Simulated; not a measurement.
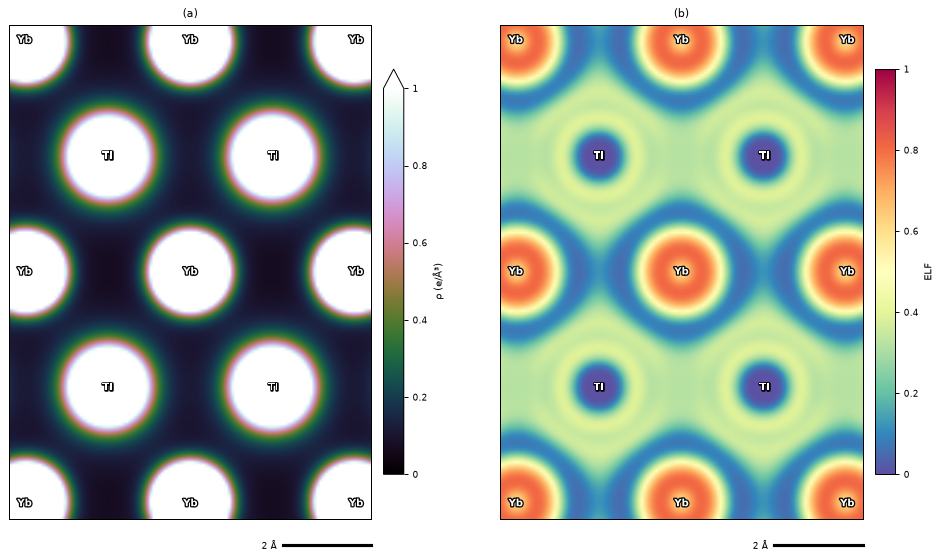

The picture shows: YbTl. (a) valence pseudo-density; (b) ELF on the (101̄) plane of the conventional cell.

Space group P4/mmm; a generated structure, not necessarily the stable one; built by placing these elements on a known structure type; changed on purpose from its base cell (mode 4 frozen in at +0.000 Å, normal strain along x -0.0233); computed without spin polarisation; no Hubbard U on the f states and no spin–orbit coupling.

Computed with an electronic-structure code, DFT PBEsol, scalar-relativistic, plane waves, PAW.

Core electrons are frozen (PAW), and the valence fields are smoothed inside the atomic spheres.

### Describe what can be read from this map.

- The section cuts through Yb and Tl sites.
- Yb–Tl (3.23 Å): ρ is about 0.15 e/Å³ halfway; the ELF is about 0.25 at the midpoint and 0.10 at its lowest between the atoms: no localised pair shows between them.
- Yb–Yb (3.76 Å): the density is about 0.07 e/Å³ at the midpoint; the ELF is about 0.10 at the midpoint (no shared electron pair shows on this line).
- Between the atoms the lowest density in this plane is 0.07 e/Å³.
- The features right at Yb lie inside the PAW spheres, where the map follows smoothed inner orbitals and isn't to be read closely.

### Does the calculation make it a metal, or give it a gap?

It is metallic or semimetallic at this level of theory: no gap opens.

Timing: the PBEsol single point behind this (2 atoms in its input) took 4.7 s on 2 threads of AMD EPYC 9R45 (Zen 5). The command was `dft run input.yaml --threads 2 --pin off --max-ram 5120MiB --backend cpu --events-out ev --progress --plain --runs-dir out`. The host was shared with other jobs. The program was a development build.
